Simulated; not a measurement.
**What a change does: single-point calculation on ZnO**

System: ZnO (slab, 4 atoms in the cell).
Method of the first run: DFT PBE+D3(BJ), scalar-relativistic, plane waves, PAW, PAW set soft_1, no spin polarisation.

Text and figures count atoms from 1; the logs count them from 0 in places.

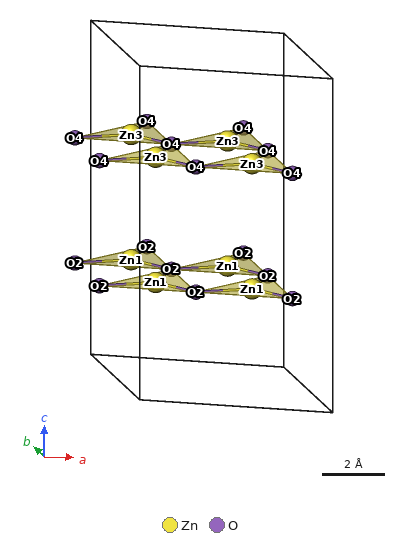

**Figure 1.** The structure (polyhedral view of the 2 × 2 repeat of the cell, with the vacuum cut short, seen slightly off an axis; polyhedra are completed across the faces of the cell; atoms are numbered from 1 in the order of the input).

Input file, the first run:
```yaml
crystal:
  lattice:
    - [3.2718507615, 0.0, 0.0]
    - [-1.6359253808, 2.8335058768, 0.0]
    - [0.0, 0.0, 17.5]
  atoms:
    - { symbol: Zn, position: [0.3333333333, 0.6666666667, 0.2571428571] }
    - { symbol: O, position: [0.6666666667, 0.3333333333, 0.2571428571] }
    - { symbol: Zn, position: [0.3333333333, 0.6666666667, 0.4971428571] }
    - { symbol: O, position: [0.6666666667, 0.3333333333, 0.4971428571] }
basis:
  ecutwfc: 420
kpoints:
  mp_grid: { grid: [9, 9, 1] }
hamiltonian:
  xc: pbe
  pseudopotentials: { kind: paw, paw: { folder: soft_1 } }
  dispersion: d3bj
scf:
  occupations: { method: gaussian, width: 0.05 }
output:
  forces: true
  eigenvalues: true
efield:
  axis: 3
  dipole_correction: true
  ramp_width: 0.04
```

Launched with:
```bash
dft run input.yaml --threads 1 --pin off --max-ram 3072MiB --backend cpu --events-out ev --progress --plain --runs-dir out
```

Hardware: 1 thread of Arm Neoverse V1, 24 GiB of memory available, shared host.

Output, shortened to warnings, some set-up lines, iterations and results (the first run):
```
Basis set: ecut = 420 eV, 3227 PW (Γ), exchange–correlation on 48×48×240 points (8 copies of the dense FFT grid, shifted against one another)
Symmetry: 6 space group operations
k-points: 12 of 81 (time reversal used)
Initial density: superposition of atomic densities (neutral atoms: chi_scale 0, normalization atom)
[...]
SCF iter   1: F=—  HF=-7777.407771 eV  |F-HF|=—  |Δ(HF+E_count)|=         —  Δρ=9.02e-2  dr2=1.51e1  ethr=3.10e-3  p=-0.000 e·Å  D=-9.54e-6 V/Å  ΔV_dip=0.00 eV  …
SCF iter   2: F=—  HF=-7775.270171 eV  |F-HF|=—  |Δ(HF+E_count)|=    2.14e0  Δρ=8.82e-2  dr2=8.73e0  ethr=3.10e-3  p=0.000 e·Å  D=1.33e-5 V/Å  ΔV_dip=-0.00 eV  …
SCF iter   3: F=—  HF=-7773.288429 eV  |F-HF|=—  |Δ(HF+E_count)|=    1.98e0  Δρ=1.31e-2  dr2=2.33e-1  ethr=3.10e-3  p=-0.000 e·Å  D=-1.04e-5 V/Å  ΔV_dip=0.00 eV  …
SCF iter   4: F=—  HF=-7773.282558 eV  |F-HF|=—  |Δ(HF+E_count)|=   5.87e-3  Δρ=1.11e-2  dr2=1.53e-1  ethr=6.48e-4  p=0.000 e·Å  D=2.88e-5 V/Å  ΔV_dip=-0.00 eV  …
SCF iter   5: F=—  HF=-7773.237886 eV  |F-HF|=—  |Δ(HF+E_count)|=   4.47e-2  Δρ=3.78e-3  dr2=3.37e-2  ethr=4.26e-4  p=-0.000 e·Å  D=-1.20e-5 V/Å  ΔV_dip=0.00 eV  …
SCF iter   6: F=—  HF=-7773.228677 eV  |F-HF|=—  |Δ(HF+E_count)|=   9.21e-3  Δρ=6.75e-4  dr2=3.02e-4  ethr=9.35e-5  p=-0.000 e·Å  D=-1.08e-5 V/Å  ΔV_dip=0.00 eV  …
SCF iter   7: F=—  HF=-7773.228763 eV  |F-HF|=—  |Δ(HF+E_count)|=   8.60e-5  Δρ=1.81e-4  dr2=1.47e-4  ethr=8.38e-7  p=-0.000 e·Å  D=-2.82e-5 V/Å  ΔV_dip=0.00 eV  …
SCF iter   8: F=—  HF=-7773.228728 eV  |F-HF|=—  |Δ(HF+E_count)|=   3.54e-5  Δρ=1.00e-4  dr2=2.55e-5  ethr=4.08e-7  p=-0.000 e·Å  D=-1.62e-5 V/Å  ΔV_dip=0.00 eV  …
SCF iter   9: F=—  HF=-7773.228655 eV  |F-HF|=—  |Δ(HF+E_count)|=   7.32e-5  Δρ=1.91e-5  dr2=9.46e-7  ethr=7.09e-8  p=-0.000 e·Å  D=-1.79e-5 V/Å  ΔV_dip=0.00 eV  …
SCF iter  10: F=-7773.228654 eV  HF=-7773.228654 eV  |F-HF|=6.02e-8  |Δ(HF+E_count)|=   2.26e-7  Δρ=6.85e-6  dr2=6.62e-8  ethr=2.78e-10  p=0.000 e·Å  D=9.25e-6 V/Å  …
SCF 1 converged in 10 iterations: F = -7773.228654 eV  dr2 = 6.62e-8
SCF converged after 10 iterations
Free energy (F): -7773.228654 eV
Harris-Foulkes:  -7773.228654 eV  (|F-HF|=6.02e-8)
Internal energy: -7773.228654 eV  (E = F + TS)
E sigma→0 (E₀):  -7773.228654 eV
Fermi energy:    -0.885832 eV
Dipole field:    D = -0.000041 V/Å  (p = -0.000037 e·Å, saw-weighted, corrected)
Work function:   Φ+ = 4.4963 eV   Φ− = 4.4955 eV
Levels:          The Fermi level and band energies are counted from a zero that moves with the ramp; work functions are not
--- Per-component energies (eV) ---
  E_band       = -252.951425
  E_kinetic    = 627.331877
  E_local      = -18115.901132  (includes V_loc(G=0)·N_el)
  E_nonlocal   = 1752.237011
  E_hartree    = 8347.353985
  E_xc         = -296.955630
  E_vxc        = -280.467419  (∫ρ·V_xc dr)
  E_paw        = -4123.750213  (= ΣΔE_a)
  E_vpaw       = -930.861274  (= ΣTr[D̂ρ^β])
  E_aug_tail   = 0.001020  (compensation charges beyond the density's cutoff)
  E_efield     = 0.000000  (sawtooth field / dipole correction)
  E_vefield    = 0.000000  (∫n·V_field dr)
  E_ewald      = 4036.869458
  E_disp       = -0.415031  (pairwise vdW)
  E_smearing   = -0.000000  (= −TS)
  E_closure    = 0.000000  (closes the sum)
  Σ components = -7773.228654   (vs F -7773.228654, Δ=0.00e0)
--- Forces (eV/Å), atoms counted from 1 ---
  atom   1  Zn     0.00000000     0.00000000     0.05709775
  atom   2  O      0.00000000    -0.00000000    -0.00192306
  atom   3  Zn     0.00000000     0.00000000    -0.05714836
  atom   4  O      0.00000000    -0.00000000     0.00202488
  max |Σ_I F_I| component: 5.12e-5 eV/Å
```

For the second run the input was changed thus:
```diff
-    - { symbol: Zn, position: [0.3333333333, 0.6666666667, 0.4971428571] }
-    - { symbol: O, position: [0.6666666667, 0.3333333333, 0.4971428571] }
+    - { symbol: Zn, position: [0.3333333333, 1.0, 0.4971428571] }
+    - { symbol: O, position: [0.6666666667, 0.6666666667, 0.4971428571] }
```

Predict how the results change.

With the same functional and potentials, the second run lies 2.5 meV per atom lower. The number of SCF iterations is the same. The irreducible k-points go from 12 to 41. On the same kind of shared host the second run took about 3.2 times as long.

Output, shortened to warnings, some set-up lines, iterations and results (the second run):
```
Basis set: ecut = 420 eV, 3227 PW (Γ), exchange–correlation on 48×48×240 points (8 copies of the dense FFT grid, shifted against one another)
Symmetry: 1 space group operations
k-points: 41 of 81 (time reversal used)
Initial density: superposition of atomic densities (neutral atoms: chi_scale 0, normalization atom)
[...]
SCF iter   1: F=—  HF=-7777.410292 eV  |F-HF|=—  |Δ(HF+E_count)|=         —  Δρ=9.02e-2  dr2=1.51e1  ethr=3.10e-3  p=-0.000 e·Å  D=-9.54e-6 V/Å  ΔV_dip=0.00 eV  …
SCF iter   2: F=—  HF=-7775.277421 eV  |F-HF|=—  |Δ(HF+E_count)|=    2.13e0  Δρ=8.82e-2  dr2=8.72e0  ethr=3.10e-3  p=0.000 e·Å  D=5.96e-5 V/Å  ΔV_dip=-0.00 eV  …
SCF iter   3: F=—  HF=-7773.297556 eV  |F-HF|=—  |Δ(HF+E_count)|=    1.98e0  Δρ=1.31e-2  dr2=2.32e-1  ethr=3.10e-3  p=-0.000 e·Å  D=-2.15e-6 V/Å  ΔV_dip=0.00 eV  …
SCF iter   4: F=—  HF=-7773.292027 eV  |F-HF|=—  |Δ(HF+E_count)|=   5.53e-3  Δρ=1.11e-2  dr2=1.52e-1  ethr=6.45e-4  p=0.000 e·Å  D=2.07e-4 V/Å  ΔV_dip=-0.00 eV  …
SCF iter   5: F=—  HF=-7773.247589 eV  |F-HF|=—  |Δ(HF+E_count)|=   4.44e-2  Δρ=3.76e-3  dr2=3.32e-2  ethr=4.22e-4  p=0.000 e·Å  D=3.57e-5 V/Å  ΔV_dip=-0.00 eV  …
SCF iter   6: F=—  HF=-7773.238488 eV  |F-HF|=—  |Δ(HF+E_count)|=   9.10e-3  Δρ=6.82e-4  dr2=3.05e-4  ethr=9.23e-5  p=0.000 e·Å  D=9.47e-6 V/Å  ΔV_dip=-0.00 eV  …
SCF iter   7: F=—  HF=-7773.238581 eV  |F-HF|=—  |Δ(HF+E_count)|=   9.27e-5  Δρ=1.86e-4  dr2=1.50e-4  ethr=8.47e-7  p=-0.000 e·Å  D=-2.08e-5 V/Å  ΔV_dip=0.00 eV  …
SCF iter   8: F=—  HF=-7773.238545 eV  |F-HF|=—  |Δ(HF+E_count)|=   3.63e-5  Δρ=1.02e-4  dr2=2.59e-5  ethr=4.17e-7  p=-0.000 e·Å  D=-1.22e-5 V/Å  ΔV_dip=0.00 eV  …
SCF iter   9: F=—  HF=-7773.238471 eV  |F-HF|=—  |Δ(HF+E_count)|=   7.33e-5  Δρ=1.75e-5  dr2=7.91e-7  ethr=7.19e-8  p=-0.000 e·Å  D=-1.14e-5 V/Å  ΔV_dip=0.00 eV  …
SCF iter  10: F=-7773.238471 eV  HF=-7773.238471 eV  |F-HF|=7.05e-8  |Δ(HF+E_count)|=   1.72e-7  Δρ=7.56e-6  dr2=7.79e-8  ethr=2.78e-10  p=0.000 e·Å  D=9.65e-7 V/Å  …
SCF 1 converged in 10 iterations: F = -7773.238471 eV  dr2 = 7.79e-8
SCF converged after 10 iterations
Free energy (F): -7773.238471 eV
Harris-Foulkes:  -7773.238471 eV  (|F-HF|=7.05e-8)
Internal energy: -7773.238471 eV  (E = F + TS)
E sigma→0 (E₀):  -7773.238471 eV
Fermi energy:    -0.880417 eV
Dipole field:    D = -0.000024 V/Å  (p = -0.000022 e·Å, saw-weighted, corrected)
Work function:   Φ+ = 4.4902 eV   Φ− = 4.4897 eV
Levels:          The Fermi level and band energies are counted from a zero that moves with the ramp; work functions are not
--- Per-component energies (eV) ---
  E_band       = -252.853643
  E_kinetic    = 627.331439
  E_local      = -18115.534426  (includes V_loc(G=0)·N_el)
  E_nonlocal   = 1752.278810
  E_hartree    = 8347.219588
  E_xc         = -296.951637
  E_vxc        = -280.462253  (∫ρ·V_xc dr)
  E_paw        = -4123.779368  (= ΣΔE_a)
  E_vpaw       = -930.908427  (= ΣTr[D̂ρ^β])
  E_aug_tail   = 0.001022  (compensation charges beyond the density's cutoff)
  E_efield     = 0.000000  (sawtooth field / dipole correction)
  E_vefield    = 0.000000  (∫n·V_field dr)
  E_ewald      = 4036.611436
  E_disp       = -0.415335  (pairwise vdW)
  E_smearing   = -0.000000  (= −TS)
  E_closure    = 0.000000  (closes the sum)
  Σ components = -7773.238471   (vs F -7773.238471, Δ=0.00e0)
--- Forces (eV/Å), atoms counted from 1 ---
  atom   1  Zn     0.00503301    -0.00159254     0.06820716
  atom   2  O      0.00043519    -0.00788029     0.00902425
  atom   3  Zn     0.00113753     0.00515529    -0.06823330
  atom   4  O     -0.00660626     0.00431732    -0.00897824
  max |Σ_I F_I| component: 1.99e-5 eV/Å
```

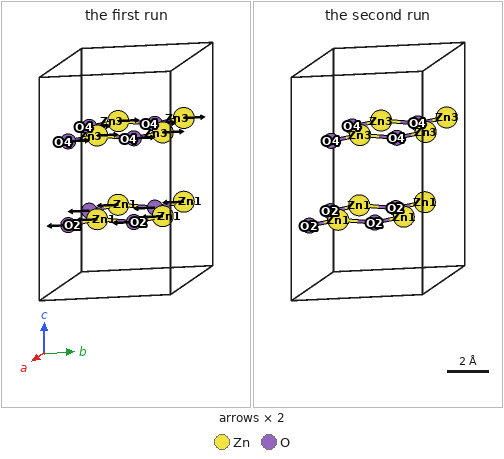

**Figure 2.** The two input geometries at one scale (ball-and-stick view of the 2 × 2 repeat of the cell, with the vacuum cut short, seen slightly off an axis). The black arrows on the first give the shifts of the atoms relative to the cell, magnified 2 times. The largest moves, 0.55 Å, are those of Zn1, O2, Zn3 and O4. By element the largest moves are O 0.55 Å, Zn 0.55 Å. The cell doesn't change.

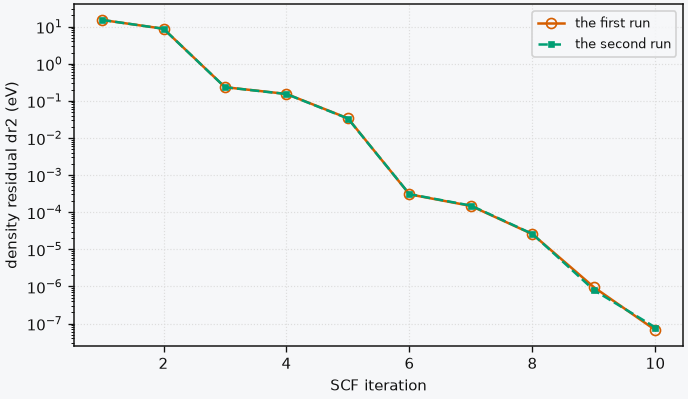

**Figure 3.** Convergence of the two runs: density residual dr2 against the SCF iteration. The first run takes 10 iterations in all, and the second run takes 10.

The two runs side by side:

| quantity | the first run | the second run |
| --- | --- | --- |
| outcome | converged | converged |
| free energy per atom (eV) | −1943.3072 | −1943.3096 |
| gap on the mesh (eV) | 1.33 | 1.34 |
| work function (eV) | 4.50 | 4.49 |
| largest force (eV/Å) | 0.057 | 0.068 |
| SCF iterations | 10 | 10 |
| irreducible k-points | 12 | 41 |
| plane waves at Γ | 3227 | 3227 |
| wall time (shared host) | 5 s | 16 s |
